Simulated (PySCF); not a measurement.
**Geometry relaxation, with input and output: C$_{2}$H$_{7}$BOSi**

The run: geometry relaxation of C$_{2}$H$_{7}$BOSi, SMILES CO[C]B[SiH3]. Method and program: PBE0-D3(BJ)/def2-SVP geometry optimisation, gas phase (PySCF 2.14.0).

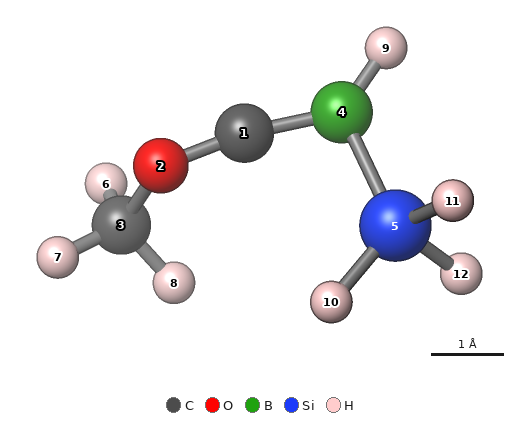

Fig. 1: The structure as given in the input (ball-and-stick view, seen at a tilt; atoms are numbered from 1 in the order of the input). Bond lengths as drawn: B–C 1.40 Å, B–H 1.16 Å, B–Si 1.95 Å, C–H 1.08 to 1.13 Å, C–O 1.27 to 1.43 Å and H–Si 1.47 to 1.49 Å.

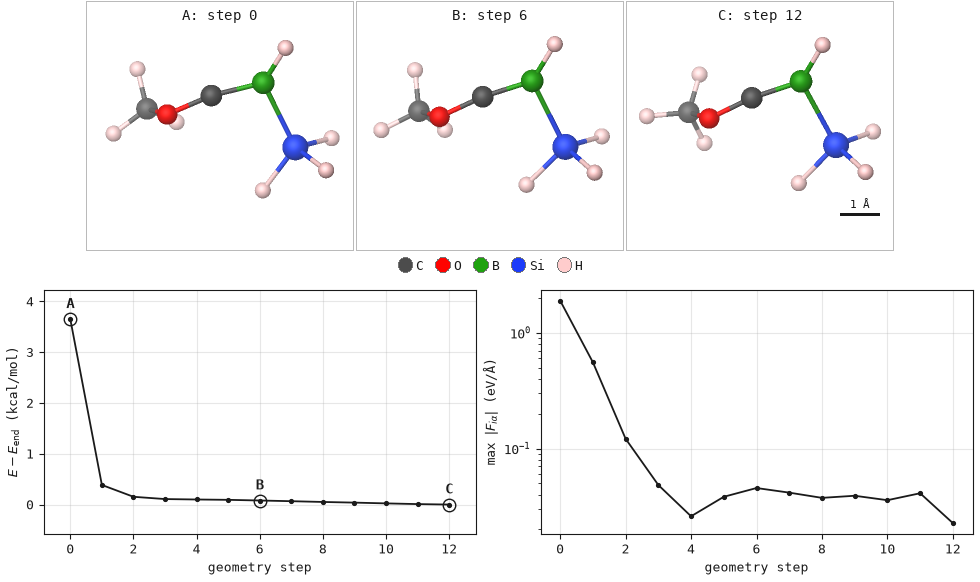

Fig. 2: Frames of the relaxation (ball-and-stick view, seen at a tilt) above the curves, on which the letters mark them (steps are counted from 0).

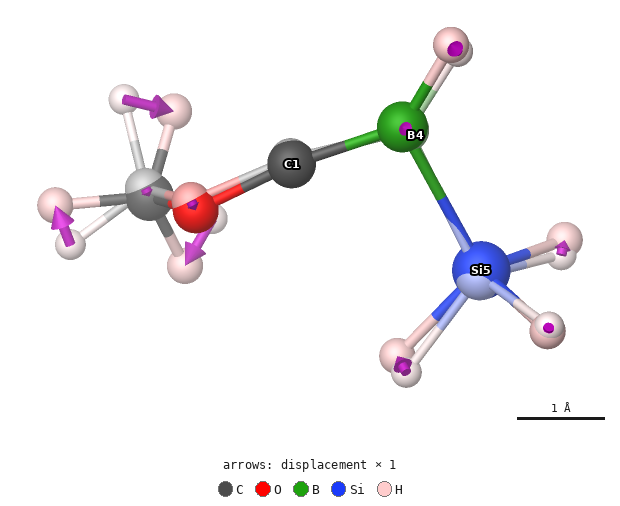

Fig. 3: Start (faint) and end (solid) with the displacements as pink arrows, at true length (ball-and-stick view, seen at a tilt). The two geometries are laid on each other by the best rigid fit. The atom that moves furthest after the best rigid fit is H8 (0.64 Å). By element the largest moves are H 0.64 Å, B 0.13 Å, O 0.12 Å, C 0.10 Å, Si 0.08 Å. Among the contacts that change: B4–Si5 1.954 → 2.020 Å, B4–H9 1.156 → 1.197 Å, C1–B4 1.401 → 1.373 Å, Si5–H12 1.472 → 1.500 Å. Among the angles that change: B4–Si5–H10 119.7° → 112.5°, C1–B4–Si5 99.9° → 95.7°, C1–B4–H9 135.5° → 139.2°. After 12 geometry steps the energy has fallen by 3.65 kcal/mol. The largest force component goes from 1.9 to 0.023 eV/Å. (Atoms are counted from 1 in the order of the input.)

The input that produced these results follows, with the program's output.

The input
```
{"job": {"xc": "PBE0", "basis": "def2-SVP", "d3": "d3bj", "grid": 2, "kind": "geom", "shake": 0.01}, "charge": 0, "multiplicity": 1}
C     -0.937369     0.372469    -0.077350
O     -1.404907    -0.746234     0.307249
C     -1.090970    -1.901802    -0.483161
B     -0.224226     1.540536    -0.378453
Si     1.392369     1.228944     0.673082
H     -1.597230    -1.861234    -1.435371
H     -1.388801    -2.767997     0.097063
H      0.021473    -1.940899    -0.654738
H     -0.442225     2.512161    -0.965371
H      1.540935    -0.031359     1.433812
H      1.590335     2.289055     1.697102
H      2.579106     1.278776    -0.196865
```

The first line tells a small driver script what to run in PySCF; the rest is the geometry in Å.

Command:
```bash
OMP_NUM_THREADS=1 python <driver script> task.json out
```

What the program printed
```
step   0  E = -469.32688610  max force = 0.036841
step   1  E = -469.33208949  max force = 0.010807
step   2  E = -469.33246042  max force = 0.002361
step   3  E = -469.33253191  max force = 0.000941
step   4  E = -469.33254555  max force = 0.000506
step   5  E = -469.33255623  max force = 0.000745
step   6  E = -469.33257723  max force = 0.000887
step   7  E = -469.33259900  max force = 0.000808
step   8  E = -469.33262293  max force = 0.000730
step   9  E = -469.33264367  max force = 0.000760
step  10  E = -469.33266764  max force = 0.000696
step  11  E = -469.33268992  max force = 0.000800
step  12  E = -469.33270448  max force = 0.000442
optimisation converged
```

Trajectory as extended XYZ (Å, eV, eV/Å), 13 frames, from step=0 to step=12
```
12
Properties=species:S:1:pos:R:3:forces:R:3 step=0 energy=-12771.03507
C    -0.9374    0.3725   -0.0774    0.4442   0.3975   0.0649
O    -1.4049   -0.7462    0.3073    0.2251   0.8133  -0.2417
C    -1.0910   -1.9018   -0.4832    1.5566  -0.0675   0.1819
B    -0.2242    1.5405   -0.3785   -1.3112  -1.8944   0.4961
Si    1.3924    1.2289    0.6731    0.6674   0.1508   0.5817
H    -1.5972   -1.8612   -1.4354   -0.4218   0.0639  -0.5384
H    -1.3888   -2.7680    0.0971   -0.2501  -0.3210   0.1840
H     0.0215   -1.9409   -0.6547   -0.8373   0.0785   0.1202
H    -0.4422    2.5122   -0.9654   -0.1824   0.9480  -0.6599
H     1.5409   -0.0314    1.4338   -0.2550  -0.4433   0.0613
H     1.5903    2.2891    1.6971   -0.0545   0.2464   0.1377
H     2.5791    1.2788   -0.1969    0.4192   0.0279  -0.3876
12
Properties=species:S:1:pos:R:3:forces:R:3 step=1 energy=-12771.17666
C    -0.9502    0.3515   -0.0619    0.3273   0.0893   0.1040
O    -1.2719   -0.7766    0.3977   -0.1388  -0.2383  -0.0802
C    -0.9197   -1.9499   -0.3755   -0.5557   0.0730   0.0488
B    -0.3803    1.5469   -0.4260   -0.1285   0.1706  -0.1174
Si    1.3415    1.2924    0.5977   -0.0528  -0.1092   0.0124
H    -1.4608   -1.9209   -1.3334    0.0704  -0.0177   0.0587
H    -1.2380   -2.8151    0.2184    0.0320   0.0210  -0.0146
H     0.1545   -1.9612   -0.5430    0.3805   0.0138  -0.0385
H    -0.6372    2.5339   -1.0578   -0.0135  -0.0748   0.0086
H     1.3718   -0.0360    1.3009    0.0555   0.0814  -0.0122
H     1.5049    2.3690    1.6259    0.0231  -0.0125   0.0142
H     2.5236    1.3413   -0.3240    0.0006   0.0034   0.0163
12
Properties=species:S:1:pos:R:3:forces:R:3 step=2 energy=-12771.18675
C    -0.9414    0.3393   -0.0506    0.1214   0.0035   0.0421
O    -1.2971   -0.7895    0.3883   -0.0254  -0.0148  -0.0453
C    -0.9416   -1.9599   -0.3819    0.0221   0.0582   0.0221
B    -0.3792    1.5392   -0.4143   -0.0397   0.0252  -0.0031
Si    1.3544    1.3071    0.5999   -0.0417  -0.0143  -0.0094
H    -1.4400   -1.9175   -1.3595    0.0153   0.0072  -0.0061
H    -1.2911   -2.8250    0.1925    0.0138  -0.0039   0.0032
H     0.1510   -1.9841   -0.5071   -0.0614  -0.0247   0.0004
H    -0.6494    2.5157   -1.0525   -0.0213  -0.0237  -0.0211
H     1.4258   -0.0102    1.3115    0.0112  -0.0043   0.0082
H     1.5185    2.3886    1.6231    0.0059  -0.0073   0.0129
H     2.5283    1.3716   -0.3304   -0.0001  -0.0011  -0.0040
12
Properties=species:S:1:pos:R:3:forces:R:3 step=3 energy=-12771.18870
C    -0.9284    0.3435   -0.0458    0.0204   0.0295  -0.0226
O    -1.2884   -0.7847    0.3914    0.0012  -0.0251   0.0040
C    -0.9365   -1.9546   -0.3780    0.0484   0.0265   0.0173
B    -0.3843    1.5476   -0.4180   -0.0283  -0.0139   0.0184
Si    1.3463    1.3013    0.5968    0.0132   0.0204  -0.0025
H    -1.4244   -1.9064   -1.3600   -0.0031   0.0055  -0.0157
H    -1.2952   -2.8189    0.1918   -0.0028  -0.0058   0.0006
H     0.1564   -1.9905   -0.4953   -0.0468  -0.0092   0.0053
H    -0.6638    2.5178   -1.0609   -0.0036  -0.0094  -0.0127
H     1.4174   -0.0191    1.3023   -0.0016  -0.0109   0.0032
H     1.5191    2.3739    1.6284    0.0001  -0.0060   0.0080
H     2.5199    1.3655   -0.3339    0.0030  -0.0016  -0.0034
12
Properties=species:S:1:pos:R:3:forces:R:3 step=4 energy=-12771.18907
C    -0.9250    0.3424   -0.0438   -0.0260  -0.0162  -0.0164
O    -1.2881   -0.7857    0.3921    0.0217   0.0040   0.0180
C    -0.9371   -1.9549   -0.3770   -0.0043   0.0020  -0.0023
B    -0.3861    1.5477   -0.4163    0.0095   0.0122   0.0162
Si    1.3477    1.3043    0.5960    0.0097   0.0102  -0.0034
H    -1.4142   -1.8991   -1.3644    0.0010  -0.0001  -0.0041
H    -1.3080   -2.8187    0.1858   -0.0061  -0.0012  -0.0032
H     0.1551   -2.0008   -0.4838    0.0038  -0.0005   0.0047
H    -0.6702    2.5137   -1.0631   -0.0010  -0.0020  -0.0097
H     1.4229   -0.0183    1.2982   -0.0039  -0.0046  -0.0019
H     1.5212    2.3727    1.6321   -0.0022  -0.0043   0.0018
H     2.5199    1.3720   -0.3369   -0.0021   0.0006   0.0003
12
Properties=species:S:1:pos:R:3:forces:R:3 step=5 energy=-12771.18936
C    -0.9236    0.3427   -0.0425   -0.0383  -0.0157  -0.0152
O    -1.2864   -0.7853    0.3941    0.0252   0.0138   0.0218
C    -0.9354   -1.9542   -0.3745   -0.0251  -0.0139  -0.0154
B    -0.3890    1.5499   -0.4149    0.0186   0.0100   0.0115
Si    1.3476    1.3052    0.5934    0.0024  -0.0029  -0.0023
H    -1.3988   -1.8911   -1.3682    0.0054  -0.0001   0.0041
H    -1.3208   -2.8171    0.1801   -0.0049   0.0025  -0.0037
H     0.1573   -2.0095   -0.4670    0.0204   0.0021   0.0052
H    -0.6763    2.5130   -1.0648    0.0008   0.0000  -0.0032
H     1.4233   -0.0218    1.2882   -0.0009   0.0020  -0.0040
H     1.5224    2.3664    1.6365   -0.0014  -0.0005  -0.0010
H     2.5179    1.3772   -0.3414   -0.0022   0.0027   0.0021
12
Properties=species:S:1:pos:R:3:forces:R:3 step=6 energy=-12771.18993
C    -0.9241    0.3429   -0.0403   -0.0456  -0.0173  -0.0023
O    -1.2854   -0.7850    0.3982    0.0262   0.0248   0.0201
C    -0.9321   -1.9538   -0.3684   -0.0438  -0.0316  -0.0309
B    -0.3957    1.5538   -0.4100    0.0301   0.0095  -0.0057
Si    1.3481    1.3075    0.5865   -0.0155  -0.0219  -0.0003
H    -1.3553   -1.8717   -1.3788    0.0099   0.0020   0.0113
H    -1.3571   -2.8133    0.1622   -0.0015   0.0060  -0.0018
H     0.1614   -2.0333   -0.4193    0.0334   0.0034   0.0072
H    -0.6895    2.5115   -1.0652    0.0028   0.0046   0.0089
H     1.4298   -0.0295    1.2625    0.0046   0.0094  -0.0042
H     1.5251    2.3524    1.6452    0.0004   0.0059  -0.0050
H     2.5129    1.3939   -0.3537   -0.0010   0.0052   0.0028
12
Properties=species:S:1:pos:R:3:forces:R:3 step=7 energy=-12771.19052
C    -0.9269    0.3427   -0.0379   -0.0364  -0.0055   0.0117
O    -1.2853   -0.7851    0.4028    0.0239   0.0249   0.0082
C    -0.9287   -1.9545   -0.3613   -0.0416  -0.0335  -0.0322
B    -0.4033    1.5573   -0.4038    0.0237  -0.0045  -0.0221
Si    1.3486    1.3093    0.5775   -0.0240  -0.0287   0.0022
H    -1.2962   -1.8480   -1.3910    0.0106   0.0038   0.0124
H    -1.4042   -2.8077    0.1357    0.0014   0.0061  -0.0002
H     0.1635   -2.0651   -0.3565    0.0281   0.0016   0.0081
H    -0.7042    2.5114   -1.0615    0.0039   0.0092   0.0184
H     1.4415   -0.0381    1.2314    0.0073   0.0120  -0.0019
H     1.5274    2.3368    1.6527    0.0018   0.0099  -0.0064
H     2.5060    1.4164   -0.3693    0.0013   0.0046   0.0018
12
Properties=species:S:1:pos:R:3:forces:R:3 step=8 energy=-12771.19117
C    -0.9317    0.3413   -0.0342   -0.0160   0.0098   0.0263
O    -1.2857   -0.7869    0.4084    0.0191   0.0100  -0.0110
C    -0.9255   -1.9573   -0.3537   -0.0222  -0.0197  -0.0153
B    -0.4121    1.5596   -0.3959    0.0050  -0.0182  -0.0375
Si    1.3493    1.3117    0.5659   -0.0198  -0.0206   0.0052
H    -1.2143   -1.8181   -1.4040    0.0072   0.0051   0.0063
H    -1.4667   -2.7987    0.0936    0.0019   0.0024   0.0007
H     0.1591   -2.1111   -0.2735    0.0098  -0.0009   0.0055
H    -0.7219    2.5126   -1.0513    0.0045   0.0125   0.0238
H     1.4612   -0.0459    1.1952    0.0058   0.0091   0.0021
H     1.5296    2.3216    1.6575    0.0021   0.0099  -0.0063
H     2.4968    1.4465   -0.3892    0.0026   0.0006   0.0001
12
Properties=species:S:1:pos:R:3:forces:R:3 step=9 energy=-12771.19174
C    -0.9359    0.3390   -0.0295    0.0055   0.0207   0.0294
O    -1.2847   -0.7905    0.4130    0.0129  -0.0093  -0.0238
C    -0.9238   -1.9614   -0.3495    0.0018   0.0030   0.0102
B    -0.4186    1.5594   -0.3894   -0.0169  -0.0284  -0.0391
Si    1.3502    1.3141    0.5566   -0.0048  -0.0028   0.0067
H    -1.1422   -1.7933   -1.4122    0.0031   0.0040  -0.0028
H    -1.5197   -2.7897    0.0502    0.0003  -0.0013  -0.0003
H     0.1484   -2.1551   -0.2056   -0.0100  -0.0022  -0.0006
H    -0.7361    2.5152   -1.0368    0.0034   0.0122   0.0209
H     1.4801   -0.0478    1.1722    0.0006   0.0026   0.0052
H     1.5312    2.3162    1.6554    0.0013   0.0062  -0.0040
H     2.4891    1.4693   -0.4056    0.0027  -0.0046  -0.0016
12
Properties=species:S:1:pos:R:3:forces:R:3 step=10 energy=-12771.19239
C    -0.9397    0.3356   -0.0214    0.0223   0.0269   0.0202
O    -1.2807   -0.7966    0.4186    0.0058  -0.0309  -0.0269
C    -0.9212   -1.9661   -0.3479    0.0208   0.0239   0.0358
B    -0.4260    1.5575   -0.3826   -0.0329  -0.0280  -0.0284
Si    1.3502    1.3166    0.5478    0.0146   0.0191   0.0065
H    -1.0648   -1.7666   -1.4175   -0.0011   0.0018  -0.0116
H    -1.5712   -2.7780   -0.0030   -0.0025  -0.0056  -0.0031
H     0.1320   -2.2042   -0.1408   -0.0241  -0.0014  -0.0073
H    -0.7520    2.5193   -1.0165    0.0012   0.0082   0.0117
H     1.4965   -0.0449    1.1595   -0.0056  -0.0050   0.0068
H     1.5343    2.3195    1.6456    0.0003   0.0003  -0.0011
H     2.4806    1.4832   -0.4229    0.0012  -0.0094  -0.0026
12
Properties=species:S:1:pos:R:3:forces:R:3 step=11 energy=-12771.19300
C    -0.9417    0.3320   -0.0104    0.0235   0.0206   0.0040
O    -1.2739   -0.8044    0.4248    0.0007  -0.0357  -0.0187
C    -0.9172   -1.9697   -0.3491    0.0246   0.0298   0.0411
B    -0.4341    1.5549   -0.3760   -0.0305  -0.0168  -0.0085
Si    1.3495    1.3195    0.5413    0.0242   0.0283   0.0037
H    -0.9970   -1.7419   -1.4198   -0.0034  -0.0004  -0.0135
H    -1.6108   -2.7659   -0.0559   -0.0041  -0.0060  -0.0049
H     0.1149   -2.2487   -0.0926   -0.0233  -0.0002  -0.0092
H    -0.7683    2.5231   -0.9955   -0.0021   0.0027   0.0012
H     1.5041   -0.0373    1.1607   -0.0086  -0.0082   0.0062
H     1.5401    2.3312    1.6300   -0.0005  -0.0038   0.0009
H     2.4725    1.4827   -0.4387   -0.0005  -0.0103  -0.0022
12
Properties=species:S:1:pos:R:3:forces:R:3 step=12 energy=-12771.19339
C    -0.9420    0.3288    0.0007    0.0108   0.0055  -0.0098
O    -1.2663   -0.8119    0.4304   -0.0006  -0.0201  -0.0041
C    -0.9124   -1.9714   -0.3520    0.0136   0.0174   0.0227
B    -0.4419    1.5531   -0.3693   -0.0107   0.0004   0.0088
Si    1.3484    1.3226    0.5379    0.0174   0.0189  -0.0002
H    -0.9485   -1.7223   -1.4206   -0.0030  -0.0013  -0.0077
H    -1.6346   -2.7559   -0.0985   -0.0031  -0.0037  -0.0040
H     0.1023   -2.2810   -0.0649   -0.0108   0.0004  -0.0048
H    -0.7832    2.5248   -0.9793   -0.0051  -0.0019  -0.0047
H     1.5021   -0.0279    1.1715   -0.0066  -0.0054   0.0035
H     1.5483    2.3459    1.6140   -0.0006  -0.0037   0.0010
H     2.4659    1.4705   -0.4510   -0.0013  -0.0065  -0.0007
```

Key numbers

| quantity | value |
| --- | --- |
| outcome | converged |
| total energy | −469.332704 hartree |
| dipole moment | 3.51 D |
| point group | C1 |
| hardware | 1 CPU thread, shared host |
| wall time | 1.7 min |
| peak memory | 0.58 GiB |

Hardware used: one thread of Intel Xeon Platinum 8259CL. The machine was shared with other jobs.
